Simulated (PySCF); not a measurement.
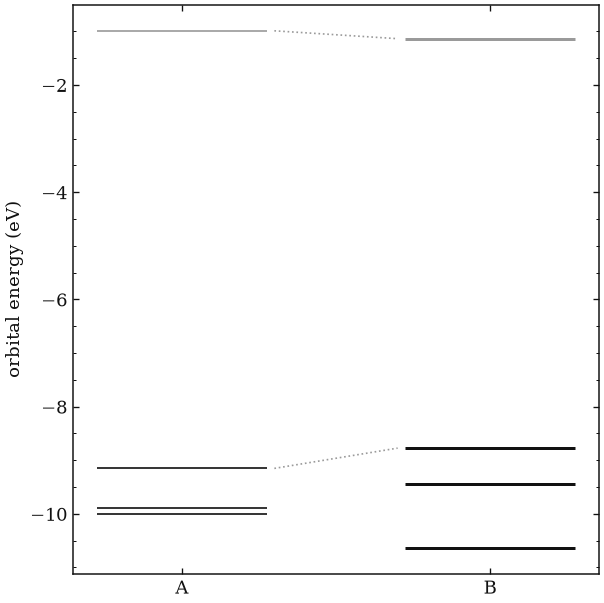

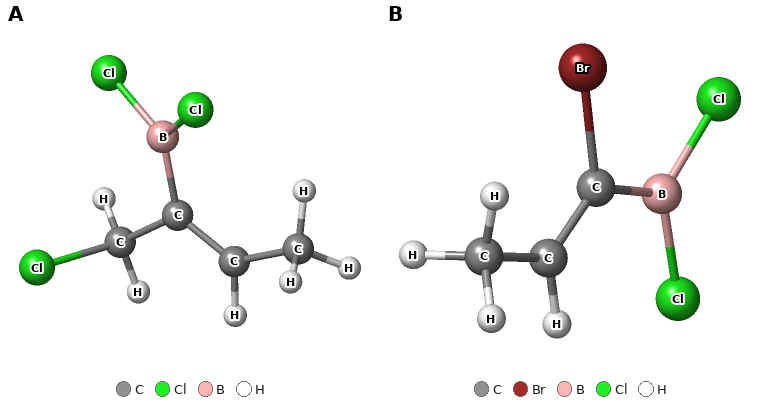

Related molecules: A is C₄H₆BCl₃, SMILES C/C=C(/CCl)B(Cl)Cl; B is C₃H₄BBrCl₂, SMILES C/C=C(\Br)B(Cl)Cl. Frontier orbital energies, CAM-B3LYP/def2-SVPD in PySCF, at a GFN2-xTB geometry (no frequency check); drawn are at most three filled levels and, in grey, the LUMO with any level within 0.03 eV of it; dotted lines join the HOMOs and the LUMOs.

### What does the change do to the frontier levels?

From A to B the HOMO rises by 0.38 eV and the LUMO falls by 0.15 eV, so the separation goes from 8.16 to 7.64 eV.

Caveats, for all or some of the runs: one conformer of a flexible molecule; spin-orbit coupling is left out, and with Br it can shift these levels and split any degenerate set; the tight-binding geometry is rougher than a DFT one and adds to the error.

Timing: of two timed runs behind this (TDDFT CAM-B3LYP/def2-SVPD; inputs of 11 to 14 atoms), the shorter took 65 s of wall time and the longer 81 s, on one thread of Arm Neoverse V1. The hosts were shared, so the times are rough.
